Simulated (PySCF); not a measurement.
# Mg₃N: structure of the quartet

Where does quartet Mg₃N go from a trigonal pyramidal start, is the end point a minimum, and what are its modes, charges and moments?

Computed with PySCF 2.14.0. Level: PBE, basis N def2-SVP, Mg def2-SVP, no relativity, density fitting.

**1. Where the work starts**

4 atoms, charge 0, spin multiplicity 4.

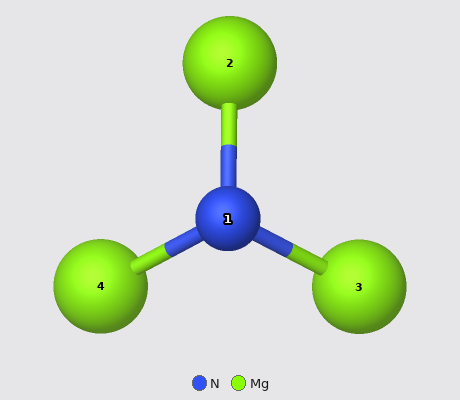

The starting geometry (nitrogen blue, magnesium green); atoms are numbered from 1 in the order of the file.

Coordinates in bohr (charge 0 multiplicity 4):
```
N     0.0000    0.0000    0.0000
Mg    3.5039    0.0000    1.8631
Mg   -1.7520    3.0345    1.8631
Mg   -1.7520   -3.0345    1.8631
```

**2. First SCF at the start**

One driver script runs all steps and calls PySCF; scf.py shows how it sets up the SCF of each step. The optimiser is the driver's own. After this first run the driver tries any further starts and a stability analysis.

Contents of scf.py:

```python
from pyscf import gto, scf, dft
mol = gto.M(atom='''
N      0.000000     0.000000     0.000000
Mg     1.854200     0.000000     0.985900
Mg    -0.927100     1.605800     0.985900
Mg    -0.927100    -1.605800     0.985900''',
    basis={'N': 'def2-SVP', 'Mg': 'def2-SVP'},
    charge=0, spin=3)
mf = dft.UKS(mol, xc='PBE')
mf.grids.atom_grid = (50, 194)
aux = {'N': 'def2-universal-JKFIT', 'Mg': 'def2-universal-JKFIT'}
mf = mf.density_fit(auxbasis=aux)
mf.conv_tol = 1e-08
mf.diis_space = 10
mf.max_cycle = 60
mf.init_guess = 'minao'
mf.verbose = 4
mf.kernel()
```

The run is started by

```bash
$ OMP_NUM_THREADS=2 python axn.py task.json out
```

Log:

```text
init E= -654.332517154209
[... the frontier-level lines of each cycle are left out ...]
cycle= 1 E= -653.884854661868  delta_E= 0.448  |g|= 0.747  |ddm|= 1.86
cycle= 2 E= -648.743312479804  delta_E= 5.14  |g|= 1.73  |ddm|= 2.54
cycle= 3 E= -654.147068140588  delta_E= -5.4  |g|= 0.357  |ddm|= 2.39
cycle= 4 E= -654.236644795472  delta_E= -0.0896  |g|= 0.147  |ddm|= 0.689
cycle= 5 E= -654.256040424782  delta_E= -0.0194  |g|= 0.0351  |ddm|= 0.205
cycle= 6 E= -654.25633765387  delta_E= -0.000297  |g|= 0.0348  |ddm|= 0.063
cycle= 7 E= -654.257001080591  delta_E= -0.000663  |g|= 0.0197  |ddm|= 0.0327
cycle= 8 E= -654.257247203465  delta_E= -0.000246  |g|= 0.00558  |ddm|= 0.0193
cycle= 9 E= -654.257268432495  delta_E= -2.12e-05  |g|= 0.000842  |ddm|= 0.006
cycle= 10 E= -654.257269435563  delta_E= -1e-06  |g|= 0.000399  |ddm|= 0.00208
cycle= 11 E= -654.257269553691  delta_E= -1.18e-07  |g|= 6.14e-05  |ddm|= 0.000544
cycle= 12 E= -654.257269556196  delta_E= -2.51e-09  |g|= 1.84e-06  |ddm|= 8.31e-05
Extra cycle  E= -654.257269556189  delta_E= 7.05e-12  |g|= 4.48e-06  |ddm|= 9.29e-06
converged SCF energy = -654.257269556189  <S^2> = 3.7740928  2S+1 = 4.0120283
```

This step, with its further starts and checks, needed 34 s of wall time on 2 threads of AMD EPYC (Zen 3), shared host.

Energies from each starting density:

| start | energy (Eh) |
| --- | --- |
| the minimal-basis guess | -654.257270 |
| a thermally smeared density | -654.257270 |
| a smeared PBE density | -654.257270 |

The test of internal stability and the other starts found no lower solution of this spin.

**3. Trigonal pyramidal start, quartet: relaxation**

The program finds C3v symmetry in the start, which this walk keeps. Threshold on the gradient: 0.0003 Eh/bohr, with a further test on the energy change.

Edit scf.py of step 2 so:

```diff
@@ -3,4 +3,4 @@
-N      0.000000     0.000000     0.000000
-Mg     1.854200     0.000000     0.985900
-Mg    -0.927100     1.605800     0.985900
-Mg    -0.927100    -1.605800     0.985900''',
+N      0.000000    -0.000000    -0.825291
+Mg     1.854209     0.000000     0.160609
+Mg    -0.927105     1.605792     0.160609
+Mg    -0.927105    -1.605792     0.160609''',
@@ -16 +15,0 @@
-mf.init_guess = 'minao'
```

Steps of the walk:

| step | energy (Eh) | change (kJ/mol) | largest symmetric gradient (Eh/bohr) |
| --- | --- | --- | --- |
| 0 | -654.257270 | 0.00 | 0.02546 |
| 1 | -654.260798 | -9.26 | 0.01957 |
| 2 | -654.266000 | -22.92 | 0.00417 |
| 3 | -654.266621 | -24.55 | 0.00413 |
| 4 | -654.267330 | -26.41 | 0.00329 |
| 5 | -654.267715 | -27.42 | 0.00067 |
| 6 | -654.267720 | -27.44 | 0.00053 |
| 7 | -654.267735 | -27.48 | 0.00004 |

The walk took 23 s.

Positions (Å) and forces (eV/Å) along the way:

```
step 0
N    0.000   0.000  -0.825  -0.001   0.000   1.309
Mg   1.854   0.000   0.161  -0.503   0.000  -0.435
Mg  -0.927   1.606   0.161   0.252  -0.438  -0.437
Mg  -0.927  -1.606   0.161   0.252   0.438  -0.437
step 1
N    0.000   0.000  -0.762   0.001   0.000   1.006
Mg   1.855   0.000   0.140  -0.363   0.000  -0.334
Mg  -0.928   1.607   0.140   0.181  -0.318  -0.336
Mg  -0.928  -1.607   0.140   0.181   0.318  -0.336
step 4
N    0.000   0.000  -0.426  -0.001   0.000   0.011
Mg   1.895   0.000   0.028   0.171   0.000  -0.002
Mg  -0.948   1.641   0.028  -0.085   0.145  -0.004
Mg  -0.948  -1.641   0.028  -0.085  -0.145  -0.004
step 7
N    0.000   0.000  -0.271   0.003   0.000   0.001
Mg   1.933   0.000  -0.024   0.005   0.000  -0.002
Mg  -0.966   1.674  -0.024  -0.004  -0.002   0.001
Mg  -0.966  -1.674  -0.024  -0.004   0.002   0.001
```

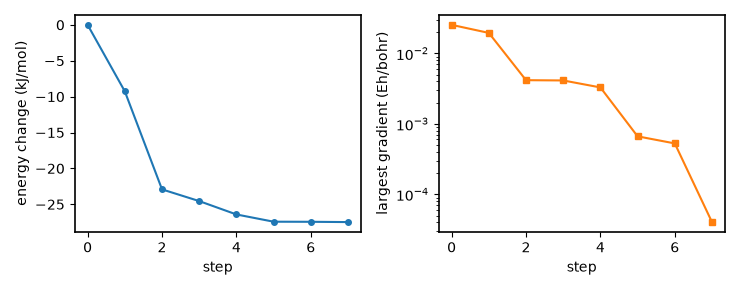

How energy and gradient fall.

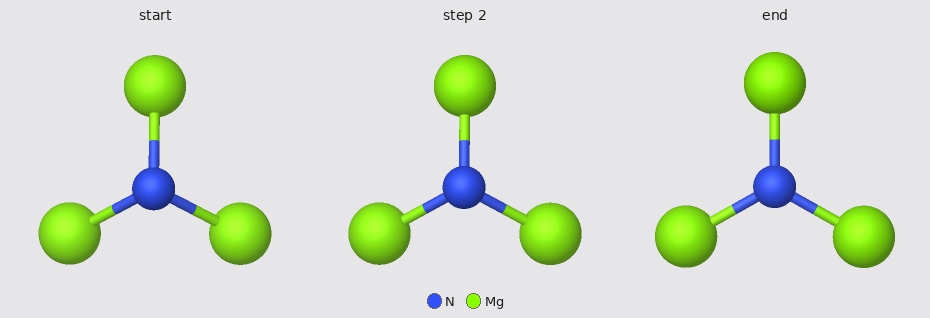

Start and end of the relaxation, with a step between.

End point (C3v, 7 steps, 27.5 kJ/mol gained): N–Mg 1.948 Å (×3); Mg–N–Mg 118.4° (×3).

**4. Frequencies**

The point is checked on the finer grid, and tightened if its gradient asks for it. The Hessian and the dipole derivatives come from central differences of analytic gradients, with steps of 0.02 bohr.

Edit scf.py of step 3 so:

```diff
@@ -3,4 +3,4 @@
-N      0.000000    -0.000000    -0.825291
-Mg     1.854209     0.000000     0.160609
-Mg    -0.927105     1.605792     0.160609
-Mg    -0.927105    -1.605792     0.160609''',
+N      0.000000     0.000000    -0.186703
+Mg     1.935065    -0.000000     0.033598
+Mg    -0.967532     1.675815     0.033598
+Mg    -0.967532    -1.675815     0.033598''',
@@ -10 +10 @@
-mf.grids.atom_grid = (50, 194)
+mf.grids.atom_grid = (75, 302)
@@ -13 +13 @@
-mf.conv_tol = 1e-08
+mf.conv_tol = 1e-10
```

This SCF starts from the last density.

Log of the central SCF (cycles and frontier levels):

```text
init E= -654.267778868516
[... the frontier-level lines of each cycle are left out ...]
cycle= 1 E= -654.267778866702  delta_E= 1.81e-09  |g|= 5.84e-05  |ddm|= 5.69e-05
cycle= 2 E= -654.267778823897  delta_E= 4.28e-08  |g|= 0.000284  |ddm|= 0.000275
cycle= 3 E= -654.2677788686  delta_E= -4.47e-08  |g|= 1.87e-07  |ddm|= 0.000227
cycle= 4 E= -654.267778868601  delta_E= -1.25e-12  |g|= 2.31e-08  |ddm|= 2.99e-07
Extra cycle  E= -654.267778868597  delta_E= 4.55e-12  |g|= 8.22e-08  |ddm|= 1.15e-07
converged SCF energy = -654.267778868597  <S^2> = 3.7531095  2S+1 = 4.0015544
```

The whole step took 54 s.

Geometry: C3v; N–Mg 1.948 Å (×3); Mg–N–Mg 118.7° (×3).

Harmonic modes (main isotopes):

```
symmetry  ω (cm⁻¹)  IR (km/mol)
      a1        55          0.1
       e       124          4.0
      a1       383          0.0
       e       694          147
```

All wavenumbers are real: a minimum.

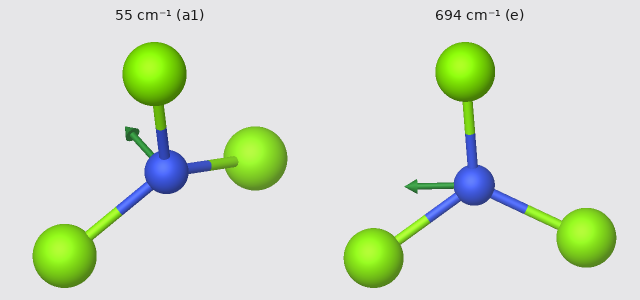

Displacements of 2 of the modes, as arrows (one member where a mode is degenerate).

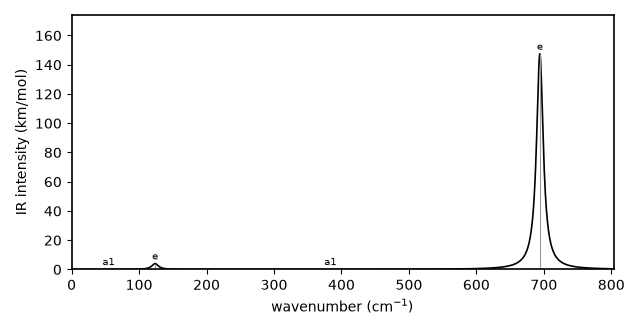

The harmonic infrared spectrum (widths in cm⁻¹). Lines are broadened to a width of 12 cm⁻¹ (Lorentzian).

Properties at this point:

- Dipole moment: 0.02 D
- Highest occupied level: -3.71 eV
- Lowest empty level: -3.62 eV
- Rotational constants: 0.1246, 0.1246, 0.06257 cm⁻¹
- Zero-point energy: 12.4 kJ/mol
- Principal polarisabilities: 157.0, 196.8, 196.8 bohr³
- Atomisation energy without zero-point energy: 488 kJ/mol
- Principal traceless quadrupole moments about the centre of mass: -0.77, -0.77, 1.55 D Å
- Entropy at 298.15 K and 1 bar (electronic part: spin only): 331.2 J/(mol K)
- Heat capacity Cp at 298.15 K: 71.0 J/(mol K)
- Enthalpy at 298.15 K above 0 K: 17.17 kJ/mol
- Rotational symmetry number: 3
- Spin squared ⟨S²⟩: 3.753

Charges (e) and bond orders:

```
   atom  Mulliken  Löwdin  polar tensor  spin (Mulliken)  Mayer order to N1
     N1     -0.92   -0.25         -0.55             0.32                  –
Mg2,3,4      0.31    0.08          0.18             0.89               0.96
```

Mulliken populations on N1: s 3.79, p 4.13, d 0.00.

**5. What came out**

| quantity | value |
| --- | --- |
| minimum | quartet, C3v |
| geometry | N–Mg 1.948 Å (×3); Mg–N–Mg 118.7° (×3) |
| wavenumbers (cm⁻¹) | 55 (a1), 124 (e), 383 (a1), 694 (e) |
| dipole moment | 0.02 D |
| highest occupied, lowest empty level (either spin) | -3.71, -3.62 eV |
| polar-tensor charge of N1 | -0.55 e |
| zero-point energy | 12.4 kJ/mol |
| entropy at 298.15 K | 331.2 J/(mol K) |
| atomisation energy (no zero-point energy) | 488 kJ/mol |
| ⟨S²⟩ | 3.753 |

The trigonal pyramidal start keeps its C3v symmetry and ends in a minimum. In the infrared the band at 694 cm⁻¹ (e) leads. Other starts or spin states, not run here, may lie lower.

The search up to here took 1.9 min.
